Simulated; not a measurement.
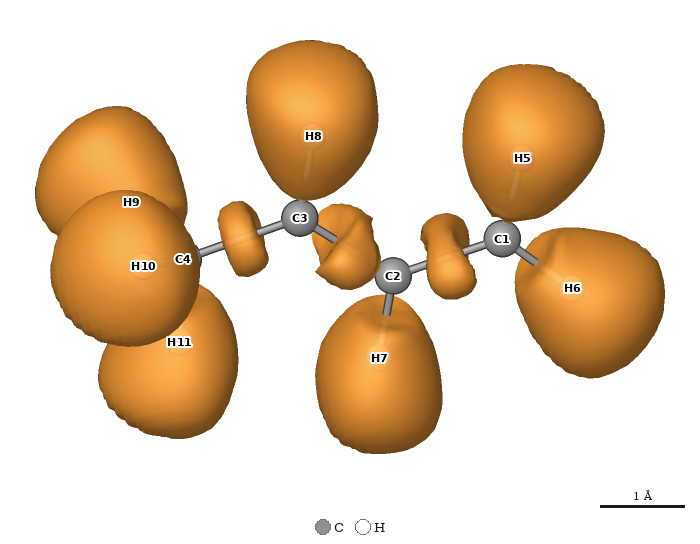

The picture shows: C4H7 (SMILES [CH2]/C=C/C) (doublet). Isosurface of the ELF at 0.8 (orange), seen at a tilt. Core shells and regions of very low density are left out.

Geometry: r2SCAN-D4/def2-SVP.

Level of theory: isolated molecule in a Gaussian basis; Kohn-Sham density functional theory, functional PBE0.

```yaml
atoms:
  - { symbol: C, position_ang: [-0.0721, -1.2550, 2.0460] }
  - { symbol: C, position_ang: [-0.0329, 0.0975, 2.3567] }
  - { symbol: C, position_ang: [0.7190, 1.0562, 1.6827] }
  - { symbol: C, position_ang: [0.7505, 2.5038, 2.0294] }
  - { symbol: H, position_ang: [0.5143, -1.6583, 1.2145] }
  - { symbol: H, position_ang: [-0.6860, -1.9531, 2.6191] }
  - { symbol: H, position_ang: [-0.6430, 0.4453, 3.2029] }
  - { symbol: H, position_ang: [1.3344, 0.7257, 0.8349] }
  - { symbol: H, position_ang: [0.4243, 3.1331, 1.1810] }
  - { symbol: H, position_ang: [1.7738, 2.8406, 2.2781] }
  - { symbol: H, position_ang: [0.1013, 2.7317, 2.8888] }
```

**Where are the electrons localised?**

At this value the surface marks out three regions between bonded C–C atoms (shared pairs) and seven regions around hydrogen nuclei.

Values along some short contacts:
C–C (1.39 Å): the ELF peaks at about 0.95 between the atoms; a covalent bond. C–H (1.09 Å): the ELF climbs to about 1 towards the hydrogen, as it does in any bond to H; a covalent bond by its length.

Run time: the run behind this (11 atoms in its input) took 20 s of wall time on 2 threads of AMD EPYC (Zen 3). Command: `dft run input.yaml --threads 2 --pin off --max-ram 4350MiB --events-out events.jsonl --progress --plain --runs-dir runs`. The host was shared, so the time is rough. The program was a development build.
